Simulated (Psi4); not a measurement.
CH5LiO2: interaction calculation (part 1 of 3)

- system: CH5LiO2, SMILES O.[Li][O]C
- method: SAPT(DFT)/def2-SVPD, RHF (Psi4 1.11)

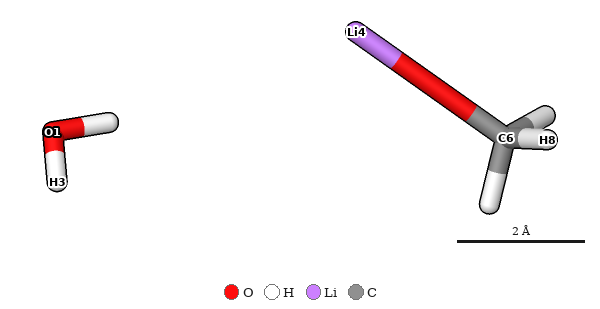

The input geometry (stick view, seen at a tilt; atoms are numbered from 1 in the order of the input). Sticks mark near contacts. Bond lengths as drawn: C–H 1.11 Å, C–O 1.37 Å, H–O 0.96 Å and Li–O 1.58 Å.

### Results in brief

- outcome: converged
- SCF energy: −197.829082 hartree
- basis functions: 118
- hardware: 1 thread of Intel Xeon @ 2.50GHz (Skylake/Cascade Lake), 176 GiB of memory available, shared host
- wall time: 57 s
- peak memory: 0.92 GiB

### Input file (job.in)
```
memory 1600 mb

molecule {
  0 1
  O     -0.302700     0.200200    -0.140600
  H      0.466500     0.548400     0.315300
  H     -0.163800    -0.748600    -0.174700
  --
  0 1
  Li     2.762500     1.642180     3.635190
  O      4.228960     1.129110     3.899920
  C      5.499720     0.684300     4.129420
  H      6.228130     1.509400     4.231720
  H      5.581460     0.087120     5.055950
  H      5.879320     0.040040     3.315390
  symmetry c1
  no_reorient
  no_com
}

set {
  basis                 def2-SVPD
  scf_type              df
  freeze_core           true
  sapt_dft_functional   b3lyp
  sapt_dft_grac_shift_a 0.2
  sapt_dft_grac_shift_b 0.2
}

e, wfn = energy('sapt(dft)', return_wfn=True)
```

Command:
```bash
psi4 -n 1 job.in job.out
```

### Log
```
Psi4 1.11 release

         ---------------------------------------------------------
                            SAPT(DFT) Procedure

         ---------------------------------------------------------

Warning! The default value of SAPT_DFT_EXCH_DISP_SCALE_SCHEME has changed from DISP to FIXED. Please be careful comparing results with earlier versions.

  ==> Algorithm <==

   SAPT DFT Functional            B3LYP
   Monomer A GRAC Shift        0.200000
   Monomer B GRAC Shift        0.200000
   Delta HF                        True
   JK Algorithm                      DF

   Required computations:
     HF   (Dimer)
     HF   (Monomer A)
     HF   (Monomer B)
     DFT  (Monomer A)
     DFT  (Monomer B)

   => Loading Basis Set <=

    Name: DEF2-SVPD
    Role: ORBITAL
    Keyword: BASIS

         ---------------------------------------------------------
                         SAPT(DFT): delta HF Dimer
         ---------------------------------------------------------
                                   SCF
                              RHF Reference
                        1 Threads,   1525 MiB Core
         ---------------------------------------------------------

  ==> Geometry <==

    Molecular point group: c1
    Full point group: C1

    Geometry (in Angstrom), charge = 0, multiplicity = 1:

       Center              X                  Y                   Z               Mass
    ------------   -----------------  -----------------  -----------------  -----------------
         O           -0.302700000000     0.200200000000    -0.140600000000    15.994914619570
         H            0.466500000000     0.548400000000     0.315300000000     1.007825032230
         H           -0.163800000000    -0.748600000000    -0.174700000000     1.007825032230
         LI           2.762500000000     1.642180000000     3.635190000000     7.016003436600
         O            4.228960000000     1.129110000000     3.899920000000    15.994914619570
         C            5.499720000000     0.684300000000     4.129420000000    12.000000000000
         H            6.228130000000     1.509400000000     4.231720000000     1.007825032230
         H            5.581460000000     0.087120000000     5.055950000000     1.007825032230
         H            5.879320000000     0.040040000000     3.315390000000     1.007825032230

  Running in c1 symmetry.

  Rotational constants: A =      0.68021  B =      0.01177  C =      0.01161 [cm^-1]
  Rotational constants: A =  20392.10411  B =    353.00236  C =    348.02374 [MHz]
  Nuclear repulsion =   72.842205070028754

  Charge       = 0
  Multiplicity = 1
  Electrons    = 30
  Nalpha       = 15
  Nbeta        = 15

  ==> Algorithm <==

  SCF Algorithm Type is DF.
  DIIS enabled.
  MOM disabled.
  Fractional occupation disabled.
  Guess Type is SAD.
  Energy threshold   = 1.00e-08
  Density threshold  = 1.00e-08
  Integral threshold = 1.00e-12

  ==> Primary Basis <==

  Basis Set: DEF2-SVPD
    Blend: DEF2-SVPD
    Number of shells: 52
    Number of basis functions: 118
    Number of Cartesian functions: 124
    Spherical Harmonics?: true
    Max angular momentum: 2

   => Loading Basis Set <=

    Name: (DEF2-SVPD AUX)
    Role: JKFIT
    Keyword: DF_BASIS_SCF

  ==> Integral Setup <==

  DFHelper Memory: AOs need 0.038 GiB; user supplied 1.118 GiB.
  SCF_SUBTYPE=INCORE selected. In-core MEM_DF algorithm will be used.
  Using in-core AOs.

  ==> MemDFJK: Density-Fitted J/K Matrices <==

    J tasked:                   Yes
    K tasked:                   Yes
    wK tasked:                   No
    Memory [MiB]:              1144
    Algorithm:                 Core
    Schwarz Cutoff:           1E-12
    Mask sparsity (%):      10.5573
    Fitting Condition:        1E-10

   => Auxiliary Basis Set <=

  Basis Set: (DEF2-SVPD AUX)
    Blend: DEF2-UNIVERSAL-JKFIT
    Number of shells: 122
    Number of basis functions: 370
    Number of Cartesian functions: 435
    Spherical Harmonics?: true
    Max angular momentum: 4

  Minimum eigenvalue in the overlap matrix is 5.6786028111E-04.
  Reciprocal condition number of the overlap matrix is 6.9206421844E-05.
    Using symmetric orthogonalization.

  ==> Pre-Iterations <==

  SCF Guess: Superposition of Atomic Densities via on-the-fly atomic UHF (no occupation information).

   -------------------------
    Irrep   Nso     Nmo
   -------------------------
     A        118     118
   -------------------------
    Total     118     118
   -------------------------

  ==> Iterations <==

                           Total Energy        Delta E     RMS |[F,P]|

   @DF-RHF iter SAD:  -196.47849684026545   -1.96478e+02   0.00000e+00
   @DF-RHF iter   1:  -197.58051183731644   -1.10201e+00   6.32847e-03 DIIS/ADIIS
   @DF-RHF iter   2:  -197.70811342672175   -1.27602e-01   4.77220e-03 DIIS/ADIIS
   @DF-RHF iter   3:  -197.82726406825321   -1.19151e-01   4.51519e-04 DIIS/ADIIS
   @DF-RHF iter   4:  -197.82883740789663   -1.57334e-03   1.77124e-04 DIIS/ADIIS
   @DF-RHF iter   5:  -197.82906464638626   -2.27238e-04   4.14645e-05 DIIS
   @DF-RHF iter   6:  -197.82908105001724   -1.64036e-05   7.63615e-06 DIIS
   @DF-RHF iter   7:  -197.82908200512159   -9.55104e-07   2.46633e-06 DIIS
   @DF-RHF iter   8:  -197.82908208400124   -7.88797e-08   6.86244e-07 DIIS
   @DF-RHF iter   9:  -197.82908209324438   -9.24314e-09   1.28603e-07 DIIS
   @DF-RHF iter  10:  -197.82908209358772   -3.43334e-10   2.45532e-08 DIIS
   @DF-RHF iter  11:  -197.82908209359786   -1.01466e-11   4.56932e-09 DIIS
  Energy and wave function converged.

  ==> Post-Iterations <==

    Orbital Energies [Eh]
    ---------------------

    Doubly Occupied:

       1A    -20.584973     2A    -20.440180     3A    -11.222109
       4A     -2.427550     5A     -1.349275     6A     -1.210888
       7A     -0.824722     8A     -0.735811     9A     -0.598442
      10A     -0.546572    11A     -0.546463    12A     -0.538124
      13A     -0.526132    14A     -0.350703    15A     -0.350651

    Virtual:

      16A     -0.003444    17A      0.041594    18A      0.044902
      19A      0.064208    20A      0.085507    21A      0.114285
      22A      0.147656    23A      0.157559    24A      0.177361
      25A      0.185508    26A      0.195578    27A      0.198708
      28A      0.220078    29A      0.230407    30A      0.243195
      31A      0.253844    32A      0.272717    33A      0.283370
      34A      0.298788    35A      0.300396    36A      0.303099
      37A      0.305492    38A      0.321174    39A      0.349182
      40A      0.358859    41A      0.380648    42A      0.426275
      43A      0.440393    44A      0.476766    45A      0.479075
      46A      0.482367    47A      0.485896    48A      0.491050
      49A      0.529829    50A      0.530057    51A      0.537176
      52A      0.555616    53A      0.567288    54A      0.571131
      55A      0.605068    56A      0.643433    57A      0.652555
      58A      0.662430    59A      0.673406    60A      0.693108
      61A      0.695629    62A      0.703524    63A      0.710164
      64A      0.744288    65A      0.770944    66A      0.786047
      67A      0.787222    68A      0.829029    69A      1.032063
      70A      1.037094    71A      1.052760    72A      1.138664
      73A      1.155374    74A      1.157817    75A      1.186997
      76A      1.253421    77A      1.289742    78A      1.293921
      79A      1.329699    80A      1.401051    81A      1.482716
      82A      1.489416    83A      1.780062    84A      1.843856
      85A      1.845827    86A      1.876693    87A      1.902654
      88A      1.914096    89A      1.924936    90A      1.930160
      91A      1.994393    92A      2.063602    93A      2.193145
      94A      2.205737    95A      2.257518    96A      2.257663
      97A      2.271907    98A      2.327194    99A      2.358791
     100A      2.361567   101A      2.571513   102A      2.687627
     103A      2.751765   104A      2.798863   105A      2.801275
     106A      3.142491   107A      3.283463   108A      3.284731
     109A      3.356745   110A      3.425347   111A      3.450682
     112A      3.451356   113A      3.565853   114A      3.616137
     115A      3.617543   116A      3.998390   117A      4.021800
     118A      4.444470

    Final Occupation by Irrep:
              A
    DOCC [    15 ]
    NA   [    15 ]
    NB   [    15 ]

  @DF-RHF Final Energy:  -197.82908209359786

   => Energetics <=

    Nuclear Repulsion Energy =             72.8422050700287542
    One-Electron Energy =                -416.8373851040306590
    Two-Electron Energy =                 146.1660979404040575
    Total Energy =                       -197.8290820935978616

Computation Completed

Properties will be evaluated at   0.000000,   0.000000,   0.000000 [a0]

Properties computed using the SCF density matrix

 Multipole Moments:

 ------------------------------------------------------------------------------------
     Multipole            Electronic (a.u.)      Nuclear  (a.u.)        Total (a.u.)
 ------------------------------------------------------------------------------------

 L = 1.  Multiply by 2.5417464519 to convert [e a0] to [Debye]
 Dipole X            :       -172.7381538          171.3745569           -1.3635969
 Dipole Y            :        -39.6060644           39.8792306            0.2731662
 Dipole Z            :       -148.4238141          148.3440867           -0.0797274
 Magnitude           :                                                    1.3929726

 ------------------------------------------------------------------------------------

	total time  =          2 seconds =       0.03 minutes

   => Loading Basis Set <=

    Name: DEF2-SVPD
    Role: ORBITAL
    Keyword: BASIS

         ---------------------------------------------------------
                       SAPT(DFT): delta HF Monomer A
         ---------------------------------------------------------
                                   SCF
                              RHF Reference
                        1 Threads,   1525 MiB Core
         ---------------------------------------------------------

  ==> Geometry <==

    Molecular point group: c1
    Full point group: C1

    Geometry (in Angstrom), charge = 0, multiplicity = 1:

       Center              X                  Y                   Z               Mass
    ------------   -----------------  -----------------  -----------------  -----------------
         O           -0.302700000000     0.200200000000    -0.140600000000    15.994914619570
         H            0.466500000000     0.548400000000     0.315300000000     1.007825032230
         H           -0.163800000000    -0.748600000000    -0.174700000000     1.007825032230
      Gh(LI)          2.762500000000     1.642180000000     3.635190000000     7.016003436600
      Gh(O)           4.228960000000     1.129110000000     3.899920000000    15.994914619570
      Gh(C)           5.499720000000     0.684300000000     4.129420000000    12.000000000000
      Gh(H)           6.228130000000     1.509400000000     4.231720000000     1.007825032230
      Gh(H)           5.581460000000     0.087120000000     5.055950000000     1.007825032230
      Gh(H)           5.879320000000     0.040040000000     3.315390000000     1.007825032230

  Running in c1 symmetry.

  Rotational constants: A =      0.68021  B =      0.01177  C =      0.01161 [cm^-1]
  Rotational constants: A =  20392.10411  B =    353.00236  C =    348.02374 [MHz]
  Nuclear repulsion =    9.171300754468179

  Charge       = 0
  Multiplicity = 1
  Electrons    = 10
  Nalpha       = 5
  Nbeta        = 5

   => Loading Basis Set <=

    Name: (DEF2-SVPD AUX)
    Role: JKFIT
    Keyword: DF_BASIS_SCF

  Using user-supplied JK object.

Re-using passed JK object instead of rebuilding
  ==> Integral Setup <==

  Minimum eigenvalue in the overlap matrix is 5.6786028111E-04.
  Reciprocal condition number of the overlap matrix is 6.9206421844E-05.
    Using symmetric orthogonalization.

  ==> Iterations <==

                           Total Energy        Delta E     RMS |[F,P]|

   @DF-RHF iter SAD:   -75.45624233071632   -7.54562e+01   0.00000e+00
   @DF-RHF iter   1:   -75.89743626997257   -4.41194e-01   3.65049e-03 DIIS/ADIIS
   @DF-RHF iter   2:   -75.94695673649078   -4.95205e-02   2.33664e-03 DIIS/ADIIS
   @DF-RHF iter   3:   -75.97373272151994   -2.67760e-02   1.89534e-04 DIIS/ADIIS
   @DF-RHF iter   4:   -75.97410835165117   -3.75630e-04   4.07925e-05 DIIS
   @DF-RHF iter   5:   -75.97412971178086   -2.13601e-05   8.88033e-06 DIIS
   @DF-RHF iter   6:   -75.97413130722565   -1.59544e-06   1.74538e-06 DIIS
   @DF-RHF iter   7:   -75.97413137447683   -6.72512e-08   2.93958e-07 DIIS
   @DF-RHF iter   8:   -75.97413137619721   -1.72038e-09   4.33980e-08 DIIS
   @DF-RHF iter   9:   -75.97413137623008   -3.28697e-11   1.12705e-08 DIIS
   @DF-RHF iter  10:   -75.97413137623209   -2.01794e-12   1.53800e-09 DIIS
  Energy and wave function converged.

  ==> Post-Iterations <==
```
